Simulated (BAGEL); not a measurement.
# C2H8BN (SMILES BN(C)C): a chain of runs

Aim: a single-point energy (HF/6-31G*), then a single-point energy (NEVPT2(2,2)/6-31G*), then the energy (CASPT2(2,2)/6-31G*) of C2H8BN. 

Program for the calculation: BAGEL 1.2.2.

### Step 1. The molecule

C2H8BN: 12 atoms, total charge 0, spin state singlet. SMILES: `BN(C)C`. The B1–H5 distance was set to 1.916 Å, away from the relaxed value. At this shape a bond of the SMILES string is far longer than usual.

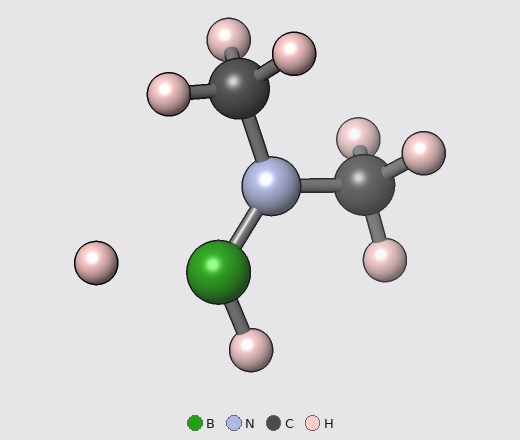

Viewed from a chosen angle; boron green, nitrogen light blue, carbon dark grey, hydrogen pink.

### Step 2. A single-point energy at HF/6-31G(d) (density fitting with svp-jkfit, spherical functions) (run 1)

hf.json reads:

```json
{ "bagel" : [

{
  "title" : "molecule",
  "basis" : "6-31gs.json",
  "df_basis" : "svp-jkfit",
  "angstrom" : true,
  "geometry" : [
    { "atom" : "B", "xyz" : [      -0.416435,       1.192906,       0.551171 ] },
    { "atom" : "N", "xyz" : [      -0.310535,      -0.187694,       0.536371 ] },
    { "atom" : "C", "xyz" : [      -0.880035,      -1.040994,       1.554371 ] },
    { "atom" : "C", "xyz" : [       0.380665,      -0.922294,      -0.498629 ] },
    { "atom" : "H", "xyz" : [       0.389000,       2.200100,      -0.866100 ] },
    { "atom" : "H", "xyz" : [      -1.008435,       1.719306,       1.449471 ] },
    { "atom" : "H", "xyz" : [      -1.603035,      -1.740094,       1.118271 ] },
    { "atom" : "H", "xyz" : [      -1.385535,      -0.435294,       2.304271 ] },
    { "atom" : "H", "xyz" : [      -0.101035,      -1.635194,       2.046271 ] },
    { "atom" : "H", "xyz" : [      -0.299635,      -1.616994,      -1.005029 ] },
    { "atom" : "H", "xyz" : [       0.787565,      -0.230694,      -1.234029 ] },
    { "atom" : "H", "xyz" : [       1.201965,      -1.512894,      -0.076229 ] }
  ]
},

{ "title" : "hf" },

{ "title" : "print", "file" : "orbitals.molden", "orbitals" : true }

]}
```

The basis set 6-31G* is read from a file made from the Basis Set Exchange's data (not shown).

The run is started by

```console
$ BAGEL_NUM_THREADS=1 BAGEL hf.json > hf.out
```

The program printed:

```text
* using 1 threads per process

  ===============================================================
  ===============================================================

  *** Geometry ***

  { "atom" : "B", "xyz" : [     -0.786948,      2.254266,      1.041562 ] },
  { "atom" : "N", "xyz" : [     -0.586826,     -0.354690,      1.013594 ] },
  { "atom" : "C", "xyz" : [     -1.663025,     -1.967194,      2.937335 ] },
  { "atom" : "C", "xyz" : [      0.719353,     -1.742883,     -0.942272 ] },
  { "atom" : "H", "xyz" : [      0.735103,      4.157586,     -1.636692 ] },
  { "atom" : "H", "xyz" : [     -1.905666,      3.249017,      2.739103 ] },
  { "atom" : "H", "xyz" : [     -3.029297,     -3.288301,      2.113226 ] },
  { "atom" : "H", "xyz" : [     -2.618282,     -0.822586,      4.354441 ] },
  { "atom" : "H", "xyz" : [     -0.190928,     -3.090069,      3.866892 ] },
  { "atom" : "H", "xyz" : [     -0.566228,     -3.055676,     -1.899230 ] },
  { "atom" : "H", "xyz" : [      1.488282,     -0.435948,     -2.331977 ] },
  { "atom" : "H", "xyz" : [      2.271385,     -2.858955,     -0.144052 ] },

  Number of auxiliary basis functions:      446

  Since a DF basis is specified, we compute 2- and 3-index integrals:
    o Being stored without compression. Storage requirement is 0.018 GB

  Number of basis functions:       72
  Number of electrons      :       32

    * METHOD: MOLECULE                             0.17

  *** RHF ***

  === Nuclear Repulsion ===
   120.3021217072

      * DIIS with orbital gradients will be used.

  === RHF iteration (6-31gs.json) ===
      0       -159.30620341          0.01916272           0.03
      1       -159.41426204          0.01061499           0.03
      2       -159.44883381          0.00239015           0.03
      3       -159.45120729          0.00030778           0.03
      4       -159.45125839          0.00007217           0.03
      5       -159.45126217          0.00001502           0.03
      6       -159.45126231          0.00000534           0.03
      7       -159.45126233          0.00000175           0.03
      8       -159.45126233          0.00000065           0.03
      9       -159.45126233          0.00000019           0.03
     10       -159.45126233          0.00000006           0.03
     11       -159.45126233          0.00000002           0.03
     12       -159.45126233          0.00000000           0.03
    * SCF iteration converged.

    * Permanent dipole moment:
           (    0.196316,     1.102062,    -0.442522) a.u.

    * METHOD: HF                                   0.52

    * METHOD: PRINT                                0.01

  ===============================================================
```

Run time: 0.95 s. Hardware: 1 thread of Arm Neoverse V2, shared host; peak memory 0.14 GiB.

### Step 3. The energy at NEVPT2(2,2)/6-31G(d) (density fitting with svp-jkfit, spherical functions) (run 2)

nevpt2.json reads:

```json
{ "bagel" : [

{
  "title" : "molecule",
  "basis" : "6-31gs.json",
  "df_basis" : "svp-jkfit",
  "angstrom" : "true",
  "geometry" : [
    { "atom" : "B", "xyz" : [   -0.416435,    1.192906,    0.551171 ] },
    { "atom" : "N", "xyz" : [   -0.310535,   -0.187694,    0.536371 ] },
    { "atom" : "C", "xyz" : [   -0.880035,   -1.040994,    1.554371 ] },
    { "atom" : "C", "xyz" : [    0.380665,   -0.922294,   -0.498629 ] },
    { "atom" : "H", "xyz" : [    0.389000,    2.200100,   -0.866100 ] },
    { "atom" : "H", "xyz" : [   -1.008435,    1.719306,    1.449471 ] },
    { "atom" : "H", "xyz" : [   -1.603035,   -1.740094,    1.118271 ] },
    { "atom" : "H", "xyz" : [   -1.385535,   -0.435294,    2.304271 ] },
    { "atom" : "H", "xyz" : [   -0.101035,   -1.635194,    2.046271 ] },
    { "atom" : "H", "xyz" : [   -0.299635,   -1.616994,   -1.005029 ] },
    { "atom" : "H", "xyz" : [    0.787565,   -0.230694,   -1.234029 ] },
    { "atom" : "H", "xyz" : [    1.201965,   -1.512894,   -0.076229 ] }
  ]
},
{
  "title" : "hf"
},
{
  "title" : "casscf",
  "nstate" : 1,
  "nact" : 2,
  "nclosed" : 15,
  "active" : [16, 18],
  "maxiter" : 200,
  "natocc" : "true"
},
{
  "title" : "nevpt2",
  "nstate" : 1,
  "nact" : 2,
  "nclosed" : 15,
  "active" : [16, 18],
  "maxiter" : 200,
  "natocc" : "true",
  "ncore" : 4
},
{
  "title" : "print",
  "file" : "orbitals.molden",
  "orbitals" : "true"
}

]}
```

The basis set 6-31G* is read from a file made from the Basis Set Exchange's data (not shown).

The run is started by

```console
$ BAGEL_NUM_THREADS=1 BAGEL nevpt2.json > nevpt2.out
```

The program printed:

```text
* using 1 threads per process

  ===============================================================
  ===============================================================

  *** Geometry ***

  { "atom" : "B", "xyz" : [     -0.786948,      2.254266,      1.041562 ] },
  { "atom" : "N", "xyz" : [     -0.586826,     -0.354690,      1.013594 ] },
  { "atom" : "C", "xyz" : [     -1.663025,     -1.967194,      2.937335 ] },
  { "atom" : "C", "xyz" : [      0.719353,     -1.742883,     -0.942272 ] },
  { "atom" : "H", "xyz" : [      0.735103,      4.157586,     -1.636692 ] },
  { "atom" : "H", "xyz" : [     -1.905666,      3.249017,      2.739103 ] },
  { "atom" : "H", "xyz" : [     -3.029297,     -3.288301,      2.113226 ] },
  { "atom" : "H", "xyz" : [     -2.618282,     -0.822586,      4.354441 ] },
  { "atom" : "H", "xyz" : [     -0.190928,     -3.090069,      3.866892 ] },
  { "atom" : "H", "xyz" : [     -0.566228,     -3.055676,     -1.899230 ] },
  { "atom" : "H", "xyz" : [      1.488282,     -0.435948,     -2.331977 ] },
  { "atom" : "H", "xyz" : [      2.271385,     -2.858955,     -0.144052 ] },

  Number of auxiliary basis functions:      446

  Since a DF basis is specified, we compute 2- and 3-index integrals:
    o Being stored without compression. Storage requirement is 0.018 GB

  Number of basis functions:       72
  Number of electrons      :       32

    * METHOD: MOLECULE                             0.17

  *** RHF ***

  === Nuclear Repulsion ===
   120.3021217072

      * DIIS with orbital gradients will be used.

  === RHF iteration (6-31gs.json) ===
      0       -159.30620341          0.01916272           0.03
      1       -159.41426204          0.01061499           0.03
      2       -159.44883381          0.00239015           0.03
      3       -159.45120729          0.00030778           0.03
      4       -159.45125839          0.00007217           0.03
      5       -159.45126217          0.00001502           0.03
      6       -159.45126231          0.00000534           0.03
      7       -159.45126233          0.00000175           0.03
      8       -159.45126233          0.00000065           0.03
      9       -159.45126233          0.00000019           0.03
     10       -159.45126233          0.00000006           0.03
     11       -159.45126233          0.00000002           0.03
     12       -159.45126233          0.00000000           0.03
    * SCF iteration converged.

    * Permanent dipole moment:
           (    0.196316,     1.102062,    -0.442522) a.u.

    * METHOD: HF                                   0.50

  ---------------------------
      CASSCF calculation
  ---------------------------

    ==== Active orbitals : =====
         Orbital 16
         Orbital 18
    ============================

    * nstate   :      1
    * nclosed  :     15
    * nact     :      2
    * nvirt    :     55
  === CASSCF iteration (6-31gs.json) ===

    * Using the second-order algorithm

      0  0      -159.46685926     2.18e-03      0.01

      1  0      -159.48174731     1.11e-03      0.15

      2  0      -159.48361767     4.61e-04      0.18

      3  0      -159.48370601     1.33e-04      0.16

      4  0      -159.48371010     3.40e-05      0.17

      5  0      -159.48371033     8.38e-06      0.16

      6  0      -159.48371034     2.04e-06      0.16

      7  0      -159.48371034     4.94e-07      0.16

      8  0      -159.48371034     1.19e-07      0.15

      9  0      -159.48371034     2.88e-08      0.14

     10  0      -159.48371034     6.95e-09      0.12

    * Second-order optimization converged. *

     guess   0:   closed 1.                   open ..

  === FCI iteration ===

      0  0      -159.44955937     7.57e-02      0.00
      1  0      -159.48332101     6.82e-03      0.00
      2  0 *    -159.48371034     1.60e-16      0.00

     * ci vector, state   0, <S^2> = 0.0000
       2.     0.9753790420
       .2    -0.2205350867

    * METHOD: CASSCF                               1.66

    * freezing 4 orbitals

  === DF-NEVPT2 calculation ===

    * 3-index integral transformation done
    * assembly done

      NEVPT2 correlation energy:   -0.4824277522      0.12

          (+0)     -0.4559123215
          (+0)'    -0.0058555715
          (+1)     -0.0057554136
          (+1)'    -0.0000000000
          (+2)     -0.0001613114
          (-1)     -0.0127349323
          (-1)'     0.0000000000
          (-2)     -0.0020082019

      NEVPT2 total energy:       -159.9661380964

    * METHOD: NEVPT2                               0.19

    * METHOD: PRINT                                0.01

  ===============================================================
```

Run time: 2.8 s. Hardware: 1 thread of Arm Neoverse V2, shared host; peak memory 0.14 GiB.

### Step 4. A single-point energy at CASPT2(2,2)/6-31G(d) (density fitting with svp-jkfit, spherical functions) (run 3)

caspt2.json reads:

```json
{ "bagel" : [

{
  "title" : "molecule",
  "basis" : "6-31gs.json",
  "df_basis" : "svp-jkfit",
  "angstrom" : true,
  "geometry" : [
    { "atom" : "B", "xyz" : [      -0.416435,       1.192906,       0.551171 ] },
    { "atom" : "N", "xyz" : [      -0.310535,      -0.187694,       0.536371 ] },
    { "atom" : "C", "xyz" : [      -0.880035,      -1.040994,       1.554371 ] },
    { "atom" : "C", "xyz" : [       0.380665,      -0.922294,      -0.498629 ] },
    { "atom" : "H", "xyz" : [       0.389000,       2.200100,      -0.866100 ] },
    { "atom" : "H", "xyz" : [      -1.008435,       1.719306,       1.449471 ] },
    { "atom" : "H", "xyz" : [      -1.603035,      -1.740094,       1.118271 ] },
    { "atom" : "H", "xyz" : [      -1.385535,      -0.435294,       2.304271 ] },
    { "atom" : "H", "xyz" : [      -0.101035,      -1.635194,       2.046271 ] },
    { "atom" : "H", "xyz" : [      -0.299635,      -1.616994,      -1.005029 ] },
    { "atom" : "H", "xyz" : [       0.787565,      -0.230694,      -1.234029 ] },
    { "atom" : "H", "xyz" : [       1.201965,      -1.512894,      -0.076229 ] }
  ]
},

{
  "title" : "hf"
},

{
  "title" : "casscf",
  "nstate" : 1,
  "nact" : 2,
  "nclosed" : 15,
  "active" : [16, 18],
  "maxiter" : 200,
  "natocc" : true
},

{
  "title" : "print",
  "file" : "orbitals.molden",
  "orbitals" : true
},

{
  "title" : "smith",
  "method" : "caspt2",
  "ms" : true,
  "xms" : true,
  "sssr" : true,
  "shift" : 0.2,
  "shift_imag" : true,
  "ncore" : 4
}

]}
```

The basis set 6-31G* is read from a file made from the Basis Set Exchange's data (not shown).

The run is started by

```console
$ BAGEL_NUM_THREADS=1 BAGEL caspt2.json > caspt2.out
```

The program printed:

```text
* using 1 threads per process

  ===============================================================
  ===============================================================

  *** Geometry ***

  { "atom" : "B", "xyz" : [     -0.786948,      2.254266,      1.041562 ] },
  { "atom" : "N", "xyz" : [     -0.586826,     -0.354690,      1.013594 ] },
  { "atom" : "C", "xyz" : [     -1.663025,     -1.967194,      2.937335 ] },
  { "atom" : "C", "xyz" : [      0.719353,     -1.742883,     -0.942272 ] },
  { "atom" : "H", "xyz" : [      0.735103,      4.157586,     -1.636692 ] },
  { "atom" : "H", "xyz" : [     -1.905666,      3.249017,      2.739103 ] },
  { "atom" : "H", "xyz" : [     -3.029297,     -3.288301,      2.113226 ] },
  { "atom" : "H", "xyz" : [     -2.618282,     -0.822586,      4.354441 ] },
  { "atom" : "H", "xyz" : [     -0.190928,     -3.090069,      3.866892 ] },
  { "atom" : "H", "xyz" : [     -0.566228,     -3.055676,     -1.899230 ] },
  { "atom" : "H", "xyz" : [      1.488282,     -0.435948,     -2.331977 ] },
  { "atom" : "H", "xyz" : [      2.271385,     -2.858955,     -0.144052 ] },

  Number of auxiliary basis functions:      446

  Since a DF basis is specified, we compute 2- and 3-index integrals:
    o Being stored without compression. Storage requirement is 0.018 GB

  Number of basis functions:       72
  Number of electrons      :       32

    * METHOD: MOLECULE                             0.17

  *** RHF ***

  === Nuclear Repulsion ===
   120.3021217072

      * DIIS with orbital gradients will be used.

  === RHF iteration (6-31gs.json) ===
      0       -159.30620341          0.01916272           0.03
      1       -159.41426204          0.01061499           0.03
      2       -159.44883381          0.00239015           0.03
      3       -159.45120729          0.00030778           0.03
      4       -159.45125839          0.00007217           0.03
      5       -159.45126217          0.00001502           0.03
      6       -159.45126231          0.00000534           0.03
      7       -159.45126233          0.00000175           0.03
      8       -159.45126233          0.00000065           0.03
      9       -159.45126233          0.00000019           0.03
     10       -159.45126233          0.00000006           0.03
     11       -159.45126233          0.00000002           0.03
     12       -159.45126233          0.00000000           0.03
    * SCF iteration converged.

    * Permanent dipole moment:
           (    0.196316,     1.102062,    -0.442522) a.u.

    * METHOD: HF                                   0.56

  ---------------------------
      CASSCF calculation
  ---------------------------

    ==== Active orbitals : =====
         Orbital 16
         Orbital 18
    ============================

    * nstate   :      1
    * nclosed  :     15
    * nact     :      2
    * nvirt    :     55
  === CASSCF iteration (6-31gs.json) ===

    * Using the second-order algorithm

      0  0      -159.46685926     2.18e-03      0.02

      1  0      -159.48174731     1.11e-03      0.20

      2  0      -159.48361767     4.61e-04      0.18

      3  0      -159.48370601     1.33e-04      0.18

      4  0      -159.48371010     3.40e-05      0.18

      5  0      -159.48371033     8.38e-06      0.18

      6  0      -159.48371034     2.04e-06      0.18

      7  0      -159.48371034     4.94e-07      0.20

      8  0      -159.48371034     1.19e-07      0.21

      9  0      -159.48371034     2.88e-08      0.18

     10  0      -159.48371034     6.95e-09      0.16

    * Second-order optimization converged. *

     guess   0:   closed 1.                   open ..

  === FCI iteration ===

      0  0      -159.44955937     7.57e-02      0.00
      1  0      -159.48332101     6.82e-03      0.00
      2  0 *    -159.48371034     1.60e-16      0.00

     * ci vector, state   0, <S^2> = 0.0000
       2.     0.9753790420
       .2    -0.2205350867

    * METHOD: CASSCF                               1.96

    * METHOD: PRINT                                0.01

  === SMITH program ===

    * freezing 4 orbitals

    * Approximate memory requirement for SMITH calulation per MPI process:
      o Storage requirement for T-amplitude, lambda, and residual is 0.01 GB
      o Storage requirement for MO integrals is 0.00 GB
    * Calculating and saving rdm4f

    * Zeroth order energy : state  0       -0.6589495193

    * CASPT2 iteration is performed using orthogonal basis

      -------------------------------------------  CASPT2 iteration  ---------------------------------------------------
       #      aibj      arbs      arbi      airj      risj      airs      arst      rist         Etot      error   time
      ------------------------------------------------------------------------------------------------------------------

       0  -0.45419  -0.00252  -0.01317  -0.00628  -0.00025  -0.00537  -0.00000  -0.00000   -0.4817712  0.0007305   0.06
       1  -0.45425  -0.00254  -0.01318  -0.00635  -0.00026  -0.00545   0.00000  -0.00000   -0.4820338  0.0001021   0.06
       2  -0.45426  -0.00254  -0.01318  -0.00635  -0.00026  -0.00545  -0.00000  -0.00000   -0.4820387  0.0000151   0.06
       3  -0.45426  -0.00254  -0.01319  -0.00635  -0.00026  -0.00545   0.00000  -0.00000   -0.4820388  0.0000026   0.06
       4  -0.45426  -0.00254  -0.01319  -0.00635  -0.00026  -0.00545   0.00000  -0.00000   -0.4820388  0.0000004   0.06

      ------------------------------------------------------------------------------------------------------------------

    * CASPT2 energy : state  0     -159.9682055251
        w/o shift correction       -159.9657491716
        reference weight              0.8615377103

    * METHOD: SMITH                                0.45

  ===============================================================
```

It took 3.6 s on 1 thread of Arm Neoverse V2, shared host; peak memory 0.14 GiB.

### Step 5. Results

| quantity | value |
| --- | --- |
| run 1, HF/6-31G*: total energy | -159.45126 Eh |
| run 1, HF/6-31G*: dipole moment | 3.06 D |
| run 1, HF/6-31G*: HOMO energy | -9.82 eV |
| run 1, HF/6-31G*: LUMO energy | 4.27 eV |
| run 1, HF/6-31G*: HOMO–LUMO gap | 14.09 eV |
| run 2, NEVPT2(2,2)/6-31G*: total energy | -159.96614 Eh |
| run 3, CASPT2(2,2)/6-31G*: total energy | -159.96821 Eh |
